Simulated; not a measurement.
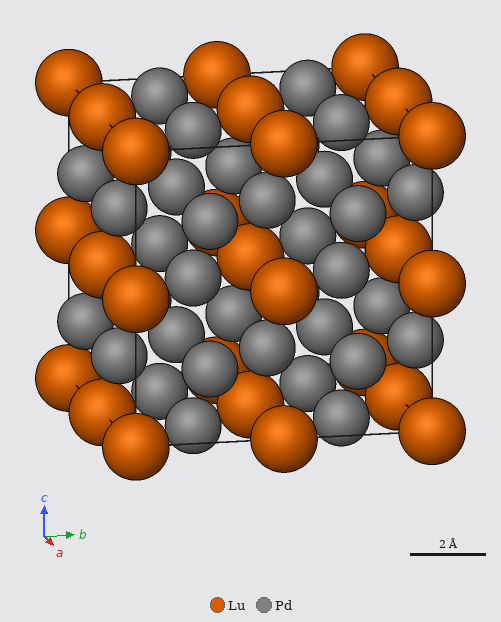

The structure (spheres-only view of the cell of the calculation, seen slightly off an axis). An atom can appear more than once, as a periodic image.

# LuPd$_{3}$: single-point calculation (part 1 of 2)

LuPd$_{3}$ (32 atoms in the cell), computed with DFT PBE, scalar-relativistic, plane waves, PAW, no spin polarisation.

The structure was built on a prototype by a generator; it need not be a known phase. It belongs to a series of runs on one base structure; here: the perfect crystal in a cell of 32 atoms.

Log
```
Engine: dft, aarch64-unknown-linux-gnu
Pseudopotentials: kind: paw
Pseudopotential: Lu, paw, valence charge 25, recommended cutoff 420 eV (normal), Lu.paw
Pseudopotential: Pd, paw, valence charge 18, recommended cutoff 420 eV (normal), Pd.paw
Functional definition: PBE
  parameter kappa = 0.804
  parameter beta = 0.06672455060314922
  exchange = pbe_x(kappa = kappa, mu = beta*pi^2/3)
  correlation = pbe_c(beta = beta)
Crystal: 32 atoms, lattice volume = 546.723 Å³
Basis set: ecut = 420 eV, 10779 PW (Γ), exchange–correlation on 120×120×120 points (8 copies of the dense FFT grid, shifted against one another)
Bands: 380, of which v1, the nominal top of the filled ones, is band 316 counted from 1 (315 counted from 0)
Symmetry: 384 space group operations
Space group: Pm-3m (ITA 221), of the structure as read, at distance tolerance 8.2e-5 Å
k-points: 4 of 27
Non-local potential: Lu, projectors of the file, l = 0: 3, l = 1: 2, l = 2: 2, l = 3: 3
Non-local potential: Pd, projectors of the file, l = 0: 2, l = 1: 2, l = 2: 2, l = 3: 1
PAW form: soft (Blöchl's): semilocal exchange-correlation on the pseudo side does not see the compensation charge
PAW one-centre angular grid: Lu, 590 points (default); XC on 64 Gauss nodes
PAW one-centre angular grid: Pd, 590 points (default); XC on 64 Gauss nodes
Initial density: superposition of atomic densities (neutral atoms: chi_scale 0, normalization atom), corrected by the library's trained network
Initial wavefunctions: pseudopotential atomic-orbital guess
Functional: x = pbe(κ = 0.804, μ = 0.2195149727645171), c = pbe(β = 0.06672455060314922)
SCF iter   1: F=—  HF=-285235.583798 eV  |F-HF|=—  |Δ(HF+E_count)|=         —  Δρ=3.53e-3  dr2=6.62e-2  ethr=1.77e-3  ⟨swp⟩=5.8  Hψ=6419  notcnv=0  defer=28
preconditioner: auto → Resta (q_TF=auto, 2.795 Å⁻¹)  ε∞=11.5  [insulator: Δε(μ)=0.082 eV  Ē_g=10.099 eV  σ=0.050 eV  W_gap=0.54  n_scr=202 (ndim 8)  ℏωp=32.7 eV  f_vac=0.000  D(μ)=33.41/eV (n_scr^D=340)  ε∞_Penn≈11.5]
SCF iter   2: F=—  HF=-285235.544547 eV  |F-HF|=—  |Δ(HF+E_count)|=   3.93e-2  Δρ=1.50e-3  dr2=1.20e-2  ethr=1.05e-5  ⟨swp⟩=3.0  Hψ=3956  notcnv=0  defer=114
SCF iter   3: F=—  HF=-285235.545545 eV  |F-HF|=—  |Δ(HF+E_count)|=   9.98e-4  Δρ=5.50e-4  dr2=1.63e-3  ethr=1.89e-6  ⟨swp⟩=2.0  Hψ=2293  notcnv=0  defer=72
automatic band count: iteration 3 solves 366 bands in place of 380: the levels show a gap, and the empty bands left out lie too high to hold charge; the band table lists the bands solved (type scf.n_extra_bands for more)
SCF iter   4: F=—  HF=-285235.544571 eV  |F-HF|=—  |Δ(HF+E_count)|=   9.73e-4  Δρ=2.46e-4  dr2=2.71e-4  ethr=2.57e-7  ⟨swp⟩=3.0  Hψ=3094  notcnv=0  defer=72
SCF iter   5: F=—  HF=-285235.544493 eV  |F-HF|=—  |Δ(HF+E_count)|=   7.80e-5  Δρ=6.49e-5  dr2=1.82e-5  ethr=4.29e-8  ⟨swp⟩=2.0  Hψ=2403  notcnv=0  defer=72
SCF iter   6: F=—  HF=-285235.546102 eV  |F-HF|=—  |Δ(HF+E_count)|=   1.61e-3  Δρ=1.41e-5  dr2=1.16e-6  ethr=2.88e-9  ⟨swp⟩=2.8  Hψ=2579  notcnv=0  defer=72
SCF iter   7: F=—  HF=-285235.546101 eV  |F-HF|=—  |Δ(HF+E_count)|=   6.72e-7  Δρ=3.42e-6  dr2=4.10e-8  ethr=1.58e-11  ⟨swp⟩=10.0  Hψ=9529  notcnv=0
SCF iter   8: F=-285235.546101 eV  HF=-285235.546101 eV  |F-HF|=1.98e-8  |Δ(HF+E_count)|=   3.41e-8  Δρ=1.41e-6  dr2=1.35e-8  ethr=6.49e-12  ⟨swp⟩=4.0  Hψ=5137  notcnv=0
SCF 1 converged in 8 iterations: F = -285235.546101 eV  dr2 = 1.35e-8
  greatest PAW one-centre occupation: 0.999 electrons in one spin orbital (limit 2), on the Pd atom at site 31 (counted from 0), in its partial waves of l = 0
SCF converged after 8 iterations
Free energy (F): -285235.546101 eV
Harris-Foulkes:  -285235.546101 eV  (|F-HF|=1.98e-8)
Internal energy: -285235.503242 eV  (E = F + TS)
E sigma→0 (E₀):  -285235.524672 eV
Entropy (-TS):   -0.042859 eV (-1.339 meV/atom)
Fermi energy:    18.494699 eV
--- Per-component energies (eV) ---
  E_band       = -2713.410695
  E_kinetic    = 15724.041890
  E_local      = -92038.015249  (includes V_loc(G=0)·N_el)
  E_nonlocal   = 9816.631887
  E_hartree    = 38034.236928
  E_xc         = -5813.995258
  E_vxc        = -7171.842037  (∫ρ·V_xc dr)
  E_paw        = -149011.330823  (= ΣΔE_a)
  E_vpaw       = -5112.731200  (= ΣTr[D̂ρ^β])
  E_aug_tail   = 0.004693  (compensation charges beyond the density's cutoff)
  E_ewald      = -101947.077311
  E_smearing   = -0.042859  (= −TS)
  E_closure    = -0.000000  (closes the sum)
  Σ components = -285235.546101   (vs F -285235.546101, Δ=0.00e0)
--- Forces (eV/Å), atoms counted from 1 ---
  atom   1  Lu    -0.00000000     0.00000000     0.00000000
  atom   2  Lu    -0.00000000    -0.00000000    -0.00000000
  atom   3  Lu    -0.00000000     0.00000000    -0.00000000
  atom   4  Lu    -0.00000000     0.00000000    -0.00000000
  atom   5  Lu    -0.00000000     0.00000000     0.00000000
  atom   6  Lu    -0.00000000     0.00000000     0.00000000
  atom   7  Lu    -0.00000000     0.00000000    -0.00000000
  atom   8  Lu    -0.00000000     0.00000000    -0.00000000
  atom   9  Pd     0.00000000     0.00000000     0.00000000
  atom  10  Pd    -0.00000000     0.00000000     0.00000000
  atom  11  Pd     0.00000000    -0.00000000    -0.00000000
  atom  12  Pd     0.00000000    -0.00000000     0.00000000
  atom  13  Pd    -0.00000000    -0.00000000    -0.00000000
  atom  14  Pd     0.00000000     0.00000000    -0.00000000
  atom  15  Pd     0.00000000     0.00000000    -0.00000000
  atom  16  Pd    -0.00000000     0.00000000     0.00000000
  atom  17  Pd    -0.00000000     0.00000000     0.00000000
  atom  18  Pd     0.00000000    -0.00000000    -0.00000000
  atom  19  Pd    -0.00000000    -0.00000000     0.00000000
  atom  20  Pd    -0.00000000     0.00000000    -0.00000000
  atom  21  Pd    -0.00000000     0.00000000     0.00000000
  atom  22  Pd    -0.00000000    -0.00000000    -0.00000000
  atom  23  Pd     0.00000000    -0.00000000    -0.00000000
  atom  24  Pd     0.00000000    -0.00000000    -0.00000000
  atom  25  Pd    -0.00000000     0.00000000    -0.00000000
  atom  26  Pd    -0.00000000     0.00000000     0.00000000
  atom  27  Pd    -0.00000000     0.00000000     0.00000000
  atom  28  Pd     0.00000000     0.00000000     0.00000000
  atom  29  Pd     0.00000000    -0.00000000     0.00000000
  atom  30  Pd     0.00000000     0.00000000     0.00000000
  atom  31  Pd    -0.00000000     0.00000000     0.00000000
  atom  32  Pd    -0.00000000     0.00000000    -0.00000000
  max |Σ_I F_I| component: 1.04e-26 eV/Å
--- Stress (GPa, compression-positive) ---
        0.031092       0.000000      -0.000000
        0.000000       0.031092       0.000000
        0.000000       0.000000       0.031092
  P = ⅓ Tr σ = 0.0311 GPa (0.311 kbar)
--- Band table (eV) ---
  k-point 0: bands = ["-65.3616", "-65.3523", "-65.3523", "-65.3523", "-65.3431", "-65.3431", "-65.3431", "-65.3431", "-65.3431", "-65.3431", ... 156 levels left out ..., "14.3638", "14.3638", "14.3638", "14.3638", "14.3638", "14.3638", "14.3881", "14.3881", "14.3881", "14.3881", "14.3881", "14.3881", "14.3931", "14.3931", "14.3931", "14.3931", "14.3931", "14.3931", "14.3950", "14.4027", "14.4027", "14.4027", "14.4063", "14.4063", "14.4063", "14.4074", "14.4074", "14.4074", "14.4132",
      "14.4132", "14.4132", "14.4155", "14.4155", "14.4155", "14.4170", "14.9497", "14.9497", "14.9497", "15.0879", "15.0879", "15.0879", "15.0905", "15.0905", "15.0905", "15.1136", "15.1136", "15.1136", "15.2109", "15.2109", "15.2109", "15.2109", "15.2109", "15.2109", "15.5474", "15.5474", "15.5474", "15.5981", "15.5981", "15.5981", "15.6253", "15.6253", "15.6253", "15.6518", "15.6518", "15.6518", "15.6518", "15.6518", "15.6518", "15.8092",
      "15.8092", "15.8092", "15.8115", "15.8115", "15.8115", "15.8115", "15.8115", "15.8115", "15.8735", "15.8735", "15.8735", "15.9871", "15.9871", "15.9871", "15.9871", "15.9871", "15.9871", "15.9969", "15.9969", "15.9969", "15.9969", "15.9969", "15.9969", "16.2801", "16.2801", "16.2801", "16.3448", "16.3448", "16.3448", "16.4653", "16.4653", "16.4653", "16.5678", "16.5678", "16.5678", "16.6697", "16.6697", "16.7884", "16.7884", "16.7884",
      "16.7884", "16.7884", "16.7884", "16.7943", "16.7943", "16.7943", "16.9781", "16.9781", "16.9781", "16.9781", "16.9781", "16.9781", "17.0617", "17.0617", "17.0617", "17.0849", "17.0849", "17.0849", "17.0961", "17.0961", "17.0961", "17.2610", "17.2610", "17.2610", "17.5756", "17.5756", "17.6865", "17.6865", "17.6865", "17.7217", "17.7217", "17.7217", "18.0834", "18.2009", "18.2009", "18.2009", "18.5124", "18.5124", "18.5124", "18.5143",
      "18.5143", "18.5143", "19.4905", "20.0093", "20.0093", "20.0093", "20.4606", "20.4606", "20.4606", "20.4606", "20.4606", "20.4606", "21.0716", "21.0716", "21.0716", "21.0716", "21.0716", "21.0716", "21.3874", "21.3874", "21.3874", "21.6791", "21.6791", "21.6791", "21.9029", "21.9029", "21.9029", "21.9029", "21.9029", "21.9029", "21.9882", "21.9882", "21.9882", "22.4227", "22.4227", "23.0044", "23.0044", "23.0044", "23.4543", "23.4543",
      "23.4543", "24.6014", "24.6014", "24.6051", "24.6051", "24.6051", "24.7097", "24.7097", "24.7097", "24.8846", "24.8846"]
```

The PBE single point behind this (32 atoms in its input) took 12 s of wall time on 8 threads of Arm Neoverse V2, with a peak memory of 3.5 GiB. The command was `dft run input.yaml --threads 8 --pin off --max-ram 14336MiB --backend cpu --events-out ev --progress --plain --runs-dir out`. The host was shared, so the time is rough. The program was a development build.
